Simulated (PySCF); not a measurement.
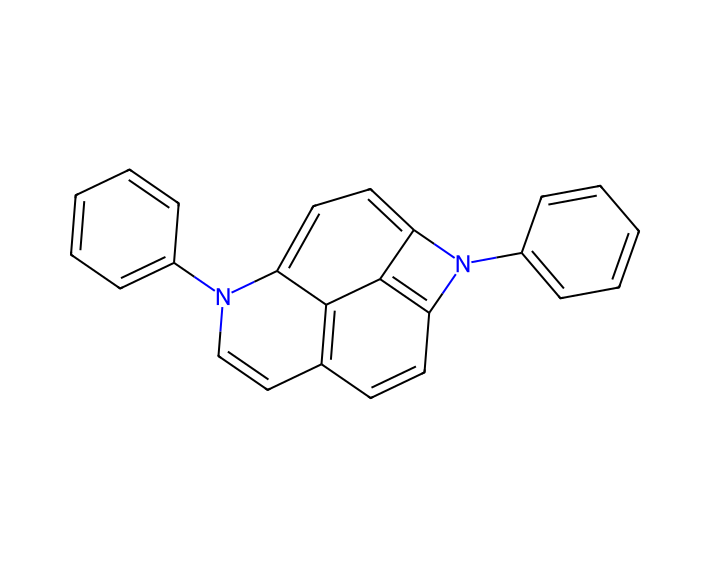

The geometry was computed by an optimisation with GFN2-xTB. No frequency run is at hand to confirm it as a minimum. Method: B3LYP/def2-SVP, gas phase (PySCF 2.14.0). Excitations: vertical, linear response.

Computed properties:

The species is C₂₄H₁₆N₂ (`c1ccc(-n2ccc3ccc4c5c3c2ccc5n4-c2ccccc2)cc1`).
- dipole moment: 3.32 D
- HOMO energy (Kohn–Sham orbital): −4.88 eV
- LUMO energy (Kohn–Sham orbital): −1.20 eV
- HOMO–LUMO gap: 3.67 eV
- mean static polarisability: 301.0 bohr³
- lowest vertical singlet excitation: 3.17 eV
- its oscillator strength: 0.152
- brightest of the 6 lowest singlets: 3.99 eV
- its oscillator strength: 0.21

Cost: the TDDFT B3LYP/def2-SVP run behind this (42 atoms in its input) took 5.7 min of wall time on one thread of Arm Neoverse V1, with a peak memory of 0.72 GiB. The host was shared with other jobs, which can slow a run.
